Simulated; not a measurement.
## What a change does: single-point calculation on Ga₂AsN

System: Ga₂AsN (R3m, 4 atoms in the cell).
Method of run 1: independent-particle optics of r2SCAN bands, plane waves, PAW, no spin polarisation.

The structure was built on a prototype by a generator; it need not be a known phase. The geometry comes from this level: r2SCAN. Text and figures count atoms from 1; the logs count them from 0 in places.

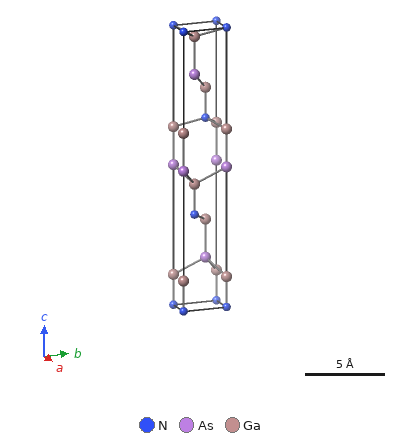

Figure 1. The structure (ball-and-stick view of the cell 3 times as large as that of the calculation, set on its symmetry axes, seen slightly off an axis). An atom can appear more than once, as a periodic image. Near neighbours in the periodic cell (some may lie outside the picture): N has 4 Ga at 1.95 to 2.14 Å; As has 4 Ga at 2.33 to 2.44 Å; Ga has 1 As at 2.44 Å and 3 N at 2.14 Å; Ga has 3 As at 2.33 Å and 1 N at 1.95 Å.

**Input file, run 1**
```yaml
crystal:
  lattice:
    - [1.7964273742, 1.0371678281, 5.983281642]
    - [-1.7964273742, 1.0371678281, 5.983281642]
    - [0.0, -2.0743356561, 5.983281642]
  atoms:
    - { symbol: "N", position: [0.0008591723, 0.0008591723, 0.0008591723] }
    - { symbol: As, position: [0.5019512133, 0.5019512133, 0.5019512133] }
    - { symbol: Ga, position: [0.6378321106, 0.6378321106, 0.6378321106] }
    - { symbol: Ga, position: [0.1093575037, 0.1093575037, 0.1093575037] }
kpoints:
  mp_grid: { grid: [6, 6, 6] }
hamiltonian:
  xc: r2scan
scf:
  occupations: { method: fermi_dirac, width: 0.02 }
output:
  optics:
    e_range: [0, 12]
    de: 0.05
    sigma: 0.1
    bands: { spectra_wanted_up_to: 12 }
```

Launched with:
```bash
dft run input.yaml --threads 4 --pin off --max-ram 3686MiB --backend cpu --events-out ev --progress --plain --runs-dir out
```

Hardware: 4 threads of Arm Neoverse V2, 24 GiB of memory available, shared host.

**Output, shortened to warnings, some set-up lines, iterations and results (run 1)**
```
Basis set: ecut = 500 eV, 1725 PW (Γ), FFT grids on a1−a3, a2−a3, a3, exchange–correlation on 108×108×192 points (64 copies of the dense FFT grid, shifted against one another)
Symmetry: 6 space group operations
k-points: 32 of 216 (time reversal used)
Initial density: superposition of atomic densities (neutral atoms: chi_scale 0, normalization atom), corrected by the library's trained network
[...]
SCF iter   1: F=—  HF=-12830.508562 eV  |F-HF|=—  |Δ(HF+E_count)|=         —  Δρ=1.03e-2  dr2=4.53e-2  dr2_τ=4.58e-2  ethr=1.77e-3  ⟨swp⟩=6.0  Hψ=3913  notcnv=0
SCF iter   2: F=—  HF=-12830.569936 eV  |F-HF|=—  |Δ(HF+E_count)|=   6.14e-2  Δρ=7.30e-3  dr2=2.68e-2  dr2_τ=1.08e-3  ethr=9.84e-5  ⟨swp⟩=3.0  Hψ=2149  notcnv=0  defer=25
SCF iter   3: F=—  HF=-12830.540728 eV  |F-HF|=—  |Δ(HF+E_count)|=   2.92e-2  Δρ=2.11e-3  dr2=1.95e-3  dr2_τ=3.42e-5  ethr=5.83e-5  ⟨swp⟩=2.9  Hψ=1809  notcnv=0  defer=25
SCF iter   4: F=—  HF=-12830.539928 eV  |F-HF|=—  |Δ(HF+E_count)|=   7.99e-4  Δρ=4.76e-4  dr2=2.44e-4  dr2_τ=2.77e-5  ethr=4.24e-6  ⟨swp⟩=2.0  Hψ=1742  notcnv=0  defer=25
SCF iter   5: F=—  HF=-12830.539768 eV  |F-HF|=—  |Δ(HF+E_count)|=   1.60e-4  Δρ=1.32e-4  dr2=1.12e-5  dr2_τ=1.54e-6  ethr=5.31e-7  ⟨swp⟩=2.0  Hψ=1704  notcnv=0  defer=25
SCF iter   6: F=—  HF=-12830.539767 eV  |F-HF|=—  |Δ(HF+E_count)|=   1.23e-6  Δρ=5.12e-5  dr2=1.22e-6  dr2_τ=9.28e-8  ethr=2.44e-8  ⟨swp⟩=2.0  Hψ=1607  notcnv=0  defer=25
SCF iter   7: F=—  HF=-12830.539768 eV  |F-HF|=—  |Δ(HF+E_count)|=   1.15e-6  Δρ=1.81e-5  dr2=3.12e-7  dr2_τ=2.22e-9  ethr=2.65e-9  ⟨swp⟩=2.0  Hψ=1447  notcnv=0  defer=25
SCF iter   8: F=—  HF=-12830.539768 eV  |F-HF|=—  |Δ(HF+E_count)|=   1.97e-7  Δρ=5.16e-6  dr2=1.34e-8  dr2_τ=4.34e-10  ethr=6.78e-10  ⟨swp⟩=2.0  Hψ=1446  notcnv=0  defer=25
SCF iter   9: F=—  HF=-12830.539768 eV  |F-HF|=—  |Δ(HF+E_count)|=   6.56e-9  Δρ=1.09e-6  dr2=5.72e-10  dr2_τ=1.87e-11  ethr=2.91e-11  ⟨swp⟩=2.0  Hψ=1605  notcnv=0  defer=25
SCF iter  10: F=—  HF=-12830.539768 eV  |F-HF|=—  |Δ(HF+E_count)|=  4.93e-10  Δρ=2.00e-7  dr2=3.03e-11  dr2_τ=1.06e-12  ethr=1.24e-12  ⟨swp⟩=2.0  Hψ=1406  notcnv=0  defer=25
SCF iter  11: F=-12830.539768 eV  HF=-12830.539768 eV  |F-HF|=0.00e0  |Δ(HF+E_count)|=  1.09e-11  Δρ=6.58e-8  dr2=4.04e-12  dr2_τ=1.72e-13  ethr=1.00e-12  ⟨swp⟩=6.4  Hψ=2707  …
SCF 1 converged in 11 iterations: F = -12830.539768 eV  dr2 = 4.04e-12
NSCF: frozen V_eff on 32 k-points
Optics k sum: 0 of 32 k-points
Optics k sum: 2 of 32 k-points
Optics k sum: 4 of 32 k-points
Optics k sum: 5 of 32 k-points
Optics k sum: 7 of 32 k-points
Optics k sum: 8 of 32 k-points
Optics k sum: 10 of 32 k-points
Optics k sum: 12 of 32 k-points
Optics k sum: 13 of 32 k-points
Optics k sum: 15 of 32 k-points
Optics k sum: 16 of 32 k-points
Optics k sum: 18 of 32 k-points
Optics k sum: 20 of 32 k-points
Optics k sum: 21 of 32 k-points
Optics k sum: 23 of 32 k-points
Optics k sum: 24 of 32 k-points
Optics k sum: 26 of 32 k-points
Optics k sum: 28 of 32 k-points
Optics k sum: 29 of 32 k-points
Optics k sum: 31 of 32 k-points
Optics k sum: 32 of 32 k-points
Optics k sum: 0 of 32 k-points
Optics k sum: 2 of 32 k-points
Optics k sum: 4 of 32 k-points
Optics k sum: 5 of 32 k-points
Optics k sum: 7 of 32 k-points
Optics k sum: 8 of 32 k-points
Optics k sum: 10 of 32 k-points
Optics k sum: 12 of 32 k-points
Optics k sum: 13 of 32 k-points
Optics k sum: 15 of 32 k-points
Optics k sum: 16 of 32 k-points
Optics k sum: 18 of 32 k-points
Optics k sum: 20 of 32 k-points
Optics k sum: 21 of 32 k-points
Optics k sum: 23 of 32 k-points
Optics k sum: 24 of 32 k-points
Optics k sum: 26 of 32 k-points
Optics k sum: 28 of 32 k-points
Optics k sum: 29 of 32 k-points
Optics k sum: 31 of 32 k-points
Optics k sum: 32 of 32 k-points
Optics k sum: 0 of 32 k-points
Optics k sum: 2 of 32 k-points
Optics k sum: 4 of 32 k-points
Optics k sum: 5 of 32 k-points
Optics k sum: 7 of 32 k-points
Optics k sum: 8 of 32 k-points
Optics k sum: 10 of 32 k-points
Optics k sum: 12 of 32 k-points
Optics k sum: 13 of 32 k-points
Optics k sum: 15 of 32 k-points
Optics k sum: 16 of 32 k-points
Optics k sum: 18 of 32 k-points
Optics k sum: 20 of 32 k-points
Optics k sum: 21 of 32 k-points
Optics k sum: 23 of 32 k-points
Optics k sum: 24 of 32 k-points
Optics k sum: 26 of 32 k-points
Optics k sum: 28 of 32 k-points
Optics k sum: 29 of 32 k-points
Optics k sum: 31 of 32 k-points
Optics k sum: 32 of 32 k-points
Optics k sum: 0 of 32 k-points
Optics k sum: 2 of 32 k-points
Optics k sum: 4 of 32 k-points
Optics k sum: 5 of 32 k-points
Optics k sum: 7 of 32 k-points
Optics k sum: 8 of 32 k-points
Optics k sum: 10 of 32 k-points
Optics k sum: 12 of 32 k-points
Optics k sum: 13 of 32 k-points
Optics k sum: 15 of 32 k-points
Optics k sum: 16 of 32 k-points
Optics k sum: 18 of 32 k-points
Optics k sum: 20 of 32 k-points
Optics k sum: 21 of 32 k-points
Optics k sum: 23 of 32 k-points
Optics k sum: 24 of 32 k-points
Optics k sum: 26 of 32 k-points
Optics k sum: 28 of 32 k-points
Optics k sum: 29 of 32 k-points
Optics k sum: 31 of 32 k-points
Optics k sum: 32 of 32 k-points
[...]
```

For run 2 the input was changed thus:
```diff
-  xc: r2scan
+  xc: pbe
```

How does run 2 compare with run 1?

The total energies belong to different methods, so their difference says nothing on which is more stable or more accurate. The functional changes from r2SCAN to PBE. The SCF takes 10 iterations against 11. The default cutoff goes from 500 to 420 eV with the change. The plane waves at Γ go from 1725 to 1285. On the same kind of shared host run 2 took about 0.68 times as long.

**Output, shortened to warnings, some set-up lines, iterations and results (run 2)**
```
Basis set: ecut = 420 eV, 1285 PW (Γ), FFT grids on a1−a3, a2−a3, a3
Symmetry: 6 space group operations
k-points: 32 of 216 (time reversal used)
Initial density: superposition of atomic densities (neutral atoms: chi_scale 0, normalization atom), corrected by the library's trained network
[...]
SCF iter   1: F=—  HF=-12806.316054 eV  |F-HF|=—  |Δ(HF+E_count)|=         —  Δρ=2.82e-3  dr2=5.17e-3  ethr=1.77e-3  ⟨swp⟩=6.1  Hψ=3815  notcnv=0
SCF iter   2: F=—  HF=-12806.315998 eV  |F-HF|=—  |Δ(HF+E_count)|=   5.63e-5  Δρ=1.25e-3  dr2=1.18e-3  ethr=1.12e-5  ⟨swp⟩=2.0  Hψ=1829  notcnv=0  defer=23
SCF iter   3: F=—  HF=-12806.315702 eV  |F-HF|=—  |Δ(HF+E_count)|=   2.95e-4  Δρ=4.38e-4  dr2=1.88e-4  ethr=2.56e-6  ⟨swp⟩=2.0  Hψ=1586  notcnv=0  defer=23
SCF iter   4: F=—  HF=-12806.315616 eV  |F-HF|=—  |Δ(HF+E_count)|=   8.61e-5  Δρ=8.30e-5  dr2=6.16e-6  ethr=4.08e-7  ⟨swp⟩=2.0  Hψ=1446  notcnv=0  defer=23
SCF iter   5: F=—  HF=-12806.315617 eV  |F-HF|=—  |Δ(HF+E_count)|=   6.51e-7  Δρ=2.31e-5  dr2=2.94e-7  ethr=1.34e-8  ⟨swp⟩=2.9  Hψ=1581  notcnv=0  defer=23
SCF iter   6: F=—  HF=-12806.315619 eV  |F-HF|=—  |Δ(HF+E_count)|=   1.92e-6  Δρ=8.61e-6  dr2=6.79e-8  ethr=6.39e-10  ⟨swp⟩=2.0  Hψ=1607  notcnv=0  defer=23
SCF iter   7: F=—  HF=-12806.315619 eV  |F-HF|=—  |Δ(HF+E_count)|=   2.16e-8  Δρ=2.81e-6  dr2=3.77e-9  ethr=1.48e-10  ⟨swp⟩=2.1  Hψ=1424  notcnv=0  defer=23
SCF iter   8: F=—  HF=-12806.315619 eV  |F-HF|=—  |Δ(HF+E_count)|=   8.54e-9  Δρ=7.97e-7  dr2=3.32e-10  ethr=8.19e-12  ⟨swp⟩=2.0  Hψ=1607  notcnv=0  defer=23
SCF iter   9: F=—  HF=-12806.315619 eV  |F-HF|=—  |Δ(HF+E_count)|=  5.04e-10  Δρ=2.30e-7  dr2=2.94e-11  ethr=1.00e-12  ⟨swp⟩=2.0  Hψ=1607  notcnv=0  defer=23
SCF iter  10: F=-12806.315619 eV  HF=-12806.315619 eV  |F-HF|=3.64e-12  |Δ(HF+E_count)|=    0.00e0  Δρ=7.70e-8  dr2=2.23e-12  ethr=1.00e-12  ⟨swp⟩=5.2  Hψ=2823  notcnv=0
SCF 1 converged in 10 iterations: F = -12806.315619 eV  dr2 = 2.23e-12
NSCF: frozen V_eff on 32 k-points
Optics k sum: 0 of 32 k-points
Optics k sum: 2 of 32 k-points
Optics k sum: 4 of 32 k-points
Optics k sum: 5 of 32 k-points
Optics k sum: 7 of 32 k-points
Optics k sum: 8 of 32 k-points
Optics k sum: 10 of 32 k-points
Optics k sum: 12 of 32 k-points
Optics k sum: 13 of 32 k-points
Optics k sum: 15 of 32 k-points
Optics k sum: 16 of 32 k-points
Optics k sum: 18 of 32 k-points
Optics k sum: 20 of 32 k-points
Optics k sum: 21 of 32 k-points
Optics k sum: 23 of 32 k-points
Optics k sum: 24 of 32 k-points
Optics k sum: 26 of 32 k-points
Optics k sum: 28 of 32 k-points
Optics k sum: 29 of 32 k-points
Optics k sum: 31 of 32 k-points
Optics k sum: 32 of 32 k-points
Optics k sum: 0 of 32 k-points
Optics k sum: 2 of 32 k-points
Optics k sum: 4 of 32 k-points
Optics k sum: 5 of 32 k-points
Optics k sum: 7 of 32 k-points
Optics k sum: 8 of 32 k-points
Optics k sum: 10 of 32 k-points
Optics k sum: 12 of 32 k-points
Optics k sum: 13 of 32 k-points
Optics k sum: 15 of 32 k-points
Optics k sum: 16 of 32 k-points
Optics k sum: 18 of 32 k-points
Optics k sum: 20 of 32 k-points
Optics k sum: 21 of 32 k-points
Optics k sum: 23 of 32 k-points
Optics k sum: 24 of 32 k-points
Optics k sum: 26 of 32 k-points
Optics k sum: 28 of 32 k-points
Optics k sum: 29 of 32 k-points
Optics k sum: 31 of 32 k-points
Optics k sum: 32 of 32 k-points
Optics k sum: 0 of 32 k-points
Optics k sum: 2 of 32 k-points
Optics k sum: 4 of 32 k-points
Optics k sum: 5 of 32 k-points
Optics k sum: 7 of 32 k-points
Optics k sum: 8 of 32 k-points
Optics k sum: 10 of 32 k-points
Optics k sum: 12 of 32 k-points
Optics k sum: 13 of 32 k-points
Optics k sum: 15 of 32 k-points
Optics k sum: 16 of 32 k-points
Optics k sum: 18 of 32 k-points
Optics k sum: 20 of 32 k-points
Optics k sum: 21 of 32 k-points
Optics k sum: 23 of 32 k-points
Optics k sum: 24 of 32 k-points
Optics k sum: 26 of 32 k-points
Optics k sum: 28 of 32 k-points
Optics k sum: 29 of 32 k-points
Optics k sum: 31 of 32 k-points
Optics k sum: 32 of 32 k-points
Optics k sum: 0 of 32 k-points
Optics k sum: 2 of 32 k-points
Optics k sum: 4 of 32 k-points
Optics k sum: 5 of 32 k-points
Optics k sum: 7 of 32 k-points
Optics k sum: 8 of 32 k-points
Optics k sum: 10 of 32 k-points
Optics k sum: 12 of 32 k-points
Optics k sum: 13 of 32 k-points
Optics k sum: 15 of 32 k-points
Optics k sum: 16 of 32 k-points
Optics k sum: 18 of 32 k-points
Optics k sum: 20 of 32 k-points
Optics k sum: 21 of 32 k-points
Optics k sum: 23 of 32 k-points
Optics k sum: 24 of 32 k-points
Optics k sum: 26 of 32 k-points
Optics k sum: 28 of 32 k-points
Optics k sum: 29 of 32 k-points
Optics k sum: 31 of 32 k-points
Optics k sum: 32 of 32 k-points
[...]
```

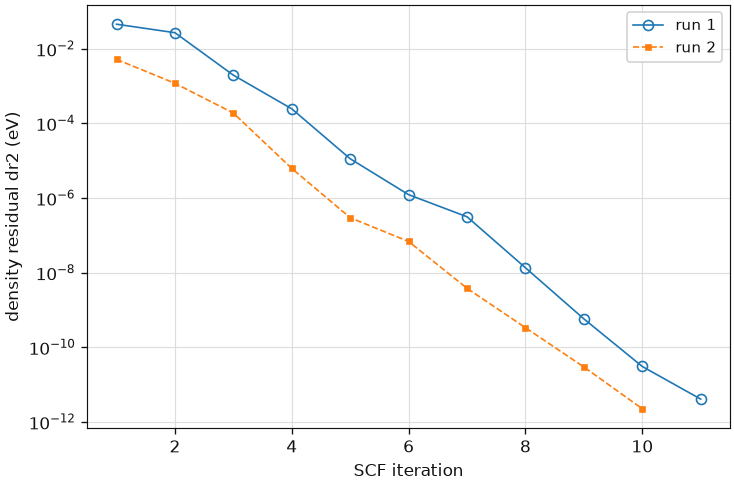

Figure 2. Convergence of the two runs: density residual dr2 against the SCF iteration. Run 1 takes 11 iterations in all, and run 2 takes 10.

**The two runs side by side**

| quantity | run 1 | run 2 |
| --- | --- | --- |
| outcome | converged | converged |
| free energy per atom (eV) | −3207.6349 | −3201.5789 |
| gap on the mesh (eV) | 0.00 | 0.00 |
| SCF iterations | 11 | 10 |
| irreducible k-points | 32 | 32 |
| plane waves at Γ | 1725 | 1285 |
| wall time (shared host) | 2 min | 81 s |

For both runs: Warnings: the optical spectrum is taken on partly filled bands.
